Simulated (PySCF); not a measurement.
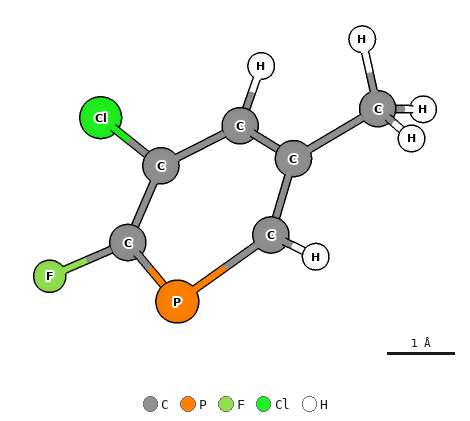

Fig. 1: The input geometry (ball-and-stick view, seen at a tilt). Bond lengths as drawn: C–C 1.38 to 1.50 Å, C–Cl 1.73 Å, C–F 1.35 Å, C–H 1.08 to 1.09 Å and C–P 1.73 to 1.74 Å.

# C₆H₅ClFP: NMR shielding calculation

The run: NMR shielding calculation of C₆H₅ClFP, SMILES Cc1cpc(F)c(Cl)c1. Method and program: GIAO PBE0/pcSseg-1 NMR shielding, non-relativistic, gas phase (PySCF 2.14.0).

The geometry comes from this level: GFN2-xTB. Figures and captions count atoms from 1; the log counts them from 0 in places.

The input:
```
{"job": {"kind": "nmr", "xc": "PBE0", "basis": "pcSseg-1", "pop": false}, "charge": 0, "multiplicity": 1}
C     -2.101934    -0.359511    -0.098032
C     -0.668307     0.074524    -0.013900
C     -0.357725     1.413922     0.129325
P      1.220728     2.114304     0.246928
C      2.165016     0.657585     0.132033
F      3.504372     0.823720     0.195015
C      1.672153    -0.626846    -0.016455
Cl     2.796404    -1.943051    -0.116482
C      0.317405    -0.904548    -0.087254
H     -2.776652     0.482785     0.026123
H     -2.316731    -1.096675     0.673469
H     -2.296384    -0.821778    -1.064526
H     -1.177028     2.119921     0.176055
H      0.018005    -1.934825    -0.204463
```

The first line tells a small driver script what to run in PySCF; the rest is the geometry in Å.

Run on 1 CPU thread, shared host.

Launched with:
```bash
OMP_NUM_THREADS=1 python <driver script> task.json out
```

Log:
```
coarse grid: 13952 points
cycle   1  E = -1132.1852372477  dE =  1.517e+00  |g| = 5.303e-01  |ddm| = 3.989e+00
cycle   2  E = -1132.0979930627  dE =  8.724e-02  |g| = 8.279e-01  |ddm| = 1.164e+00
cycle   3  E = -1132.2391169462  dE = -1.411e-01  |g| = 1.299e-01  |ddm| = 8.562e-01
cycle   4  E = -1132.2433652479  dE = -4.248e-03  |g| = 5.757e-02  |ddm| = 2.129e-01
cycle   5  E = -1132.2441575433  dE = -7.923e-04  |g| = 1.601e-02  |ddm| = 7.223e-02
cycle   6  E = -1132.2442077060  dE = -5.016e-05  |g| = 3.849e-03  |ddm| = 1.958e-02
cycle   7  E = -1132.2442111128  dE = -3.407e-06  |g| = 1.364e-03  |ddm| = 4.657e-03
final grid: 129384 points
cycle   8  E = -1132.3041913563  dE = -3.781e-05  |g| = 9.008e-03  |ddm| = 4.457e-02
cycle   9  E = -1132.3041644136  dE =  2.694e-05  |g| = 1.340e-02  |ddm| = 2.401e-02
cycle  10  E = -1132.3042113065  dE = -4.689e-05  |g| = 1.625e-03  |ddm| = 1.702e-02
cycle  11  E = -1132.3042118958  dE = -5.893e-07  |g| = 5.231e-04  |ddm| = 2.500e-03
cycle  12  E = -1132.3042119615  dE = -6.578e-08  |g| = 1.502e-04  |ddm| = 6.311e-04
cycle  13  E = -1132.3042119669  dE = -5.400e-09  |g| = 3.972e-05  |ddm| = 1.727e-04
cycle  14  E = -1132.3042119674  dE = -4.088e-10  |g| = 1.358e-05  |ddm| = 6.466e-05
```

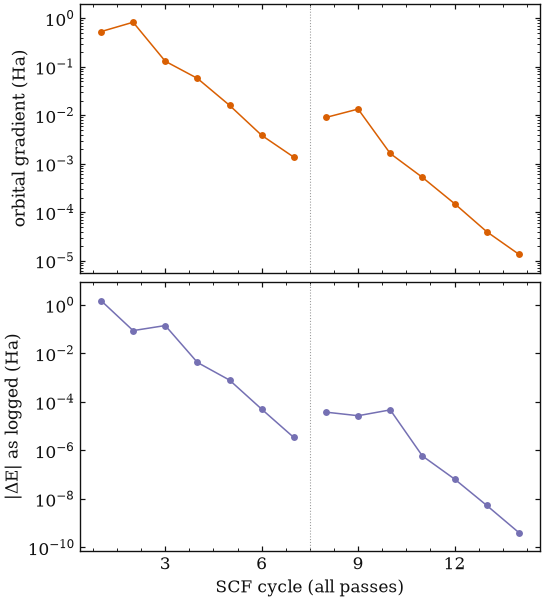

Fig. 2: Convergence of the self-consistent field: orbital gradient and size of the energy change against the SCF cycle. The dotted line marks the change from a coarse to the final integration grid. The first 7 cycles use a coarse grid, the final grid takes over at cycle 8, and the field converges after 14 cycles in all.

```
converged SCF energy = -1132.3042119674

GIAO shielding tensors (ppm)
atom      isotropic    diamagn.    paramagn.     s11        s22        s33       span
  0 C      159.690     245.643     -85.953    134.148    155.210    189.710     55.562
  1 C       40.773     259.176    -218.402    -59.801     10.398    171.723    231.524
  2 C       25.533     261.433    -235.901   -121.160     40.251    157.507    278.666
  3 P      133.095     966.471    -833.375   -112.518     35.061    476.743    589.261
  4 C      -15.478     257.305    -272.783   -148.062     20.946     80.683    228.746
  5 F      257.957     470.279    -212.322    163.061    229.968    380.840    217.779
  6 C       47.434     254.615    -207.181    -32.148     52.277    122.174    154.322
  7 Cl     732.603    1145.056    -412.453    543.497    688.143    966.170    422.673
  8 C       45.852     253.263    -207.411    -41.995     39.037    140.515    182.509
  9 H       29.560      29.486       0.073     24.428     29.094     35.157     10.729
 10 H       28.925      28.627       0.298     24.100     28.142     34.533     10.434
 11 H       28.862      28.500       0.362     24.312     27.730     34.544     10.233
 12 H       23.169      32.232      -9.062     20.530     20.833     28.145      7.614
 13 H       24.034      32.474      -8.440     18.807     22.297     30.998     12.191
```

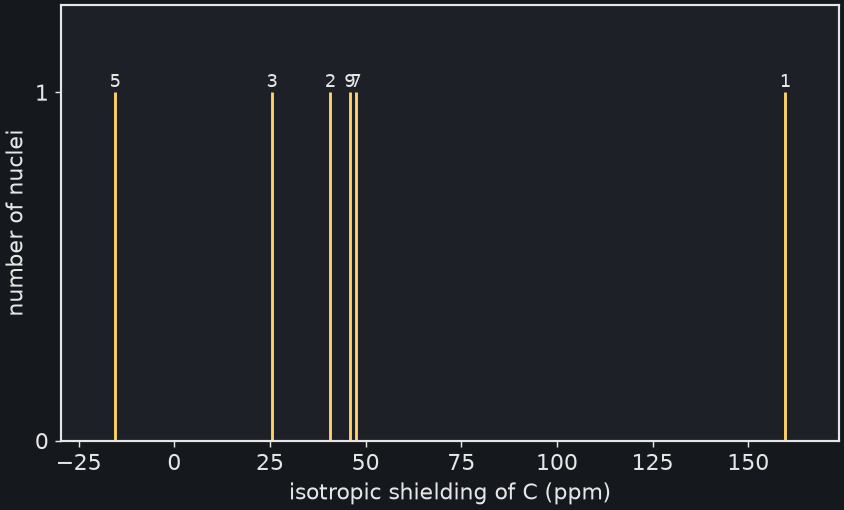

Fig. 3: Isotropic shieldings of the carbon nuclei in this fixed geometry, labelled by atom number; shielding grows to the right, so chemical shift grows to the left. The least shielded is C5 (−15.5 ppm), the most shielded C1 (159.7 ppm).

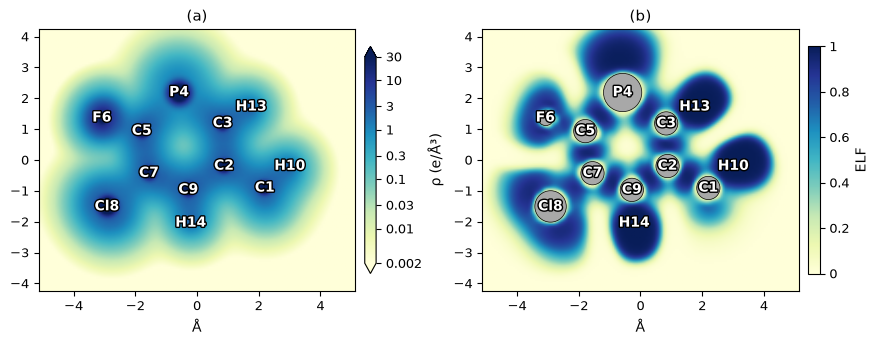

Fig. 4: (a) total electron density; (b) ELF on the plane of atoms C2, C3 and H13. Grey discs, where drawn, cover atomic cores. C–F (1.35 Å): ρ at the midpoint is about 2.2 e/Å³, with its minimum of 1.7 e/Å³ about 0.5 Å from C; the ELF peaks at about 0.85 between the atoms (a shared but strongly polarised pair). C–C (1.38 Å): ρ at the midpoint is about 2.1 e/Å³; the ELF peaks at about 0.95 between the atoms, which marks localised, shared-pair bonding. C–P (1.73 Å): ρ at the midpoint is about 1.3 e/Å³; the ELF peaks at about 0.95 between the atoms, which marks localised, shared-pair bonding.

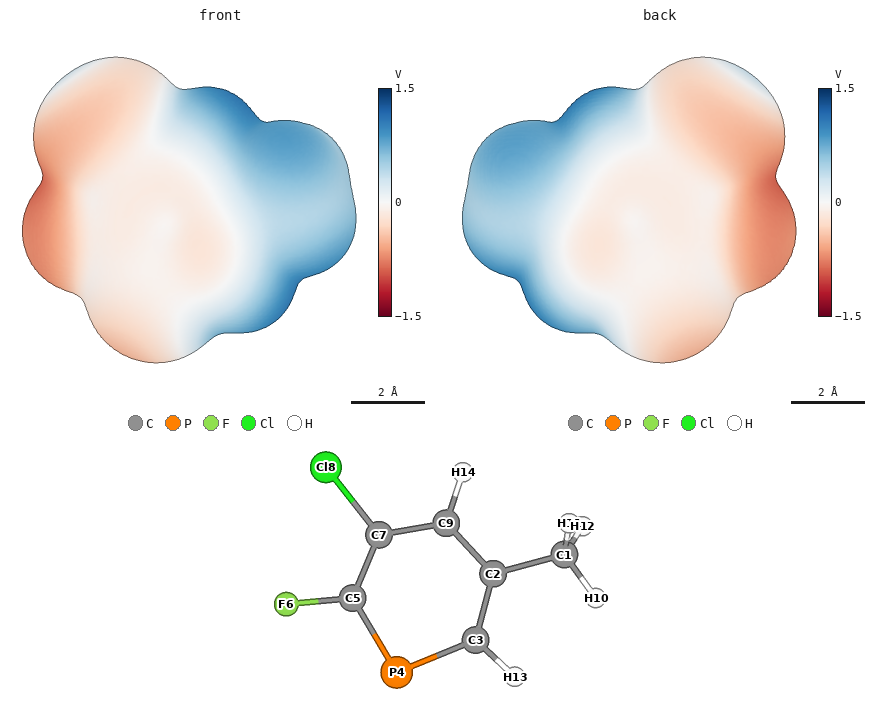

Fig. 5: The molecular electrostatic potential painted on the density surface at 0.001 e/bohr³, seen face on and from behind; red is negative and blue positive. The bare structure is drawn below in the same view. A positive charge is drawn to the negative regions and a negative charge to the positive ones. Its dipole moment is 3.56 D.

Summary:

```csv
quantity,value
outcome,converged
total energy,−1132.304212 hartree
HOMO,−7.35 eV
LUMO,−1.97 eV
dipole moment,3.56 D
"isotropic shielding, C",−15.5 to 159.7 ppm
"isotropic shielding, P",133.1 ppm
"isotropic shielding, F",258.0 ppm
"isotropic shielding, Cl",732.6 ppm
"isotropic shielding, H",23.2 to 29.6 ppm
wall time,33 s
peak memory,0.89 GiB
```

Remarks:

Settings chosen away from the usual ones: PBE0/pcSseg-1.

Hardware: one thread of Arm Neoverse V1. The machine was shared with other jobs.
